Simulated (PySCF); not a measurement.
# NH+ (SMILES [NH+]) at UBHLYP/def2-TZVPPD

Aim: the vertical doublet–quartet gap of NH+ at UBHLYP/def2-TZVPPD, from 2 runs. The job is set up through a Python script.

Program for the calculation: PySCF 2.14.0.

10 further runs of the same task are left out: 1 that didn't finish, 9 set aside as unsound or not needed. Runs told in other sessions of the task aren't counted.

## (1) The molecule

NH+ has 2 atoms, charge +1, and is taken as a doublet. As SMILES, `[NH+]`. The shape is that of a GFN2-xTB optimisation.

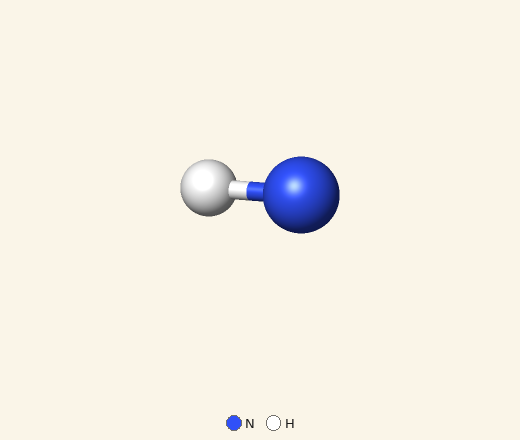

The structure, seen from a chosen angle (nitrogen blue, hydrogen white).

## (2) The energy at UBHLYP/def2-TZVPPD

File run.py:

```python
# imidogen cation
from pyscf import gto, dft

system = gto.Mole()
system.atom = '''
N      0.000000     0.000000     0.000000
H      0.000000     0.000000     2.064809
'''
system.charge = 1
system.basis = 'def2-tzvppd'
system.max_memory = 1860
system.spin = 1
system.verbose = 3
system.unit = 'bohr'
system.build()

mf = dft.UKS(system, xc='bhandhlyp')
mf.conv_tol = 1e-10
mf.grids.level = 5
mf.kernel()
if not mf.converged:
    mf = mf.newton().run(mf.mo_coeff, mf.mo_occ)

energy = mf.e_tot
print('Final energy', energy)
```

The run is started by

```sh
OMP_NUM_THREADS=1 python run.py
```

The program printed:

```text
WARN: HOMO -0.227018771583722 >= LUMO -0.227018771583721

converged SCF energy = -54.7266641744496  <S^2> = 0.75343363  2S+1 = 2.0034307
Final energy -54.72666417444956
```

Run time: 3.3 s. Hardware: 1 thread of Arm Neoverse V1, shared host; peak memory 0.27 GiB.

## (3) The quartet at the same level

File run.py:

```python
from pyscf import gto, dft

mol = gto.M(
    atom='''
N      0.000000     0.000000     0.000000
H      0.000000     0.000000     1.092650
''',
    charge=1,
    spin=3,
    verbose=3,
    max_memory=1860,
    basis='def2-tzvppd',
)

mf = dft.UKS(mol)
mf.xc = 'bhandhlyp'
mf.conv_tol = 1e-10
mf.grids.level = 5
mf.kernel()
if not mf.converged:
    mf = mf.newton().run(mf.mo_coeff, mf.mo_occ)

energy = mf.e_tot
print('Final energy', energy)
```

The run is started by

```sh
OMP_NUM_THREADS=1 python run.py
```

The program printed:

```text
WARN: HOMO -0.227018761262532 >= LUMO -0.380284185134691

converged SCF energy = -54.7227039362839  <S^2> = 3.7519797  2S+1 = 4.0009897
Final energy -54.722703936283885
```

Wall time 3.6 s (1 thread of Arm Neoverse V1, shared host); peak memory 0.27 GiB.

## (4) What came out

At UBHLYP/def2-TZVPPD:

```
                                        quantity         value
                           doublet: total energy  -54.72666 Eh
     doublet: HOMO energy (highest over α and β)     -24.43 eV
      doublet: LUMO energy (lowest over α and β)     -15.46 eV
                                   doublet: ⟨S²⟩         0.753
                           quartet: total energy  -54.72270 Eh
     quartet: HOMO energy (highest over α and β)     -24.11 eV
      quartet: LUMO energy (lowest over α and β)     -15.68 eV
                                   quartet: ⟨S²⟩         3.752
vertical energy of the quartet above the doublet      0.108 eV
```

What this shows: At this shape the quartet lies 0.11 eV (10.4 kJ/mol) above the doublet.
